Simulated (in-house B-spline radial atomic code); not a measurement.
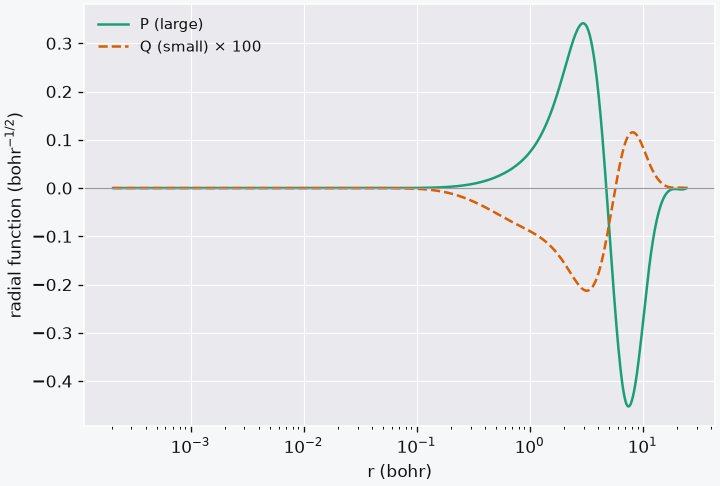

The Bk⁵⁺ ion in the configuration [Rn] 5f5 6g1 (open shells shared over both j by 2j + 1). The calculation used an in-house B-spline radial code at this level: Dirac-Hartree-Fock, average of configuration, Fermi nucleus, basis-set limit.

The plot shows the large and small radial components of the 6g9/2 spinor.

**What does the plot show?**

The spinor has κ = −5: the large component has l = 4 and 1 radial node (r = 4.77 bohr), the small one has l = 5. The small component carries 0.0016 % of the norm; ⟨r⟩ = 6.98 bohr and the eigenvalue is −13.9 eV.

Cost: the run behind this took 2.2 s of wall time on one thread (processor not recorded).
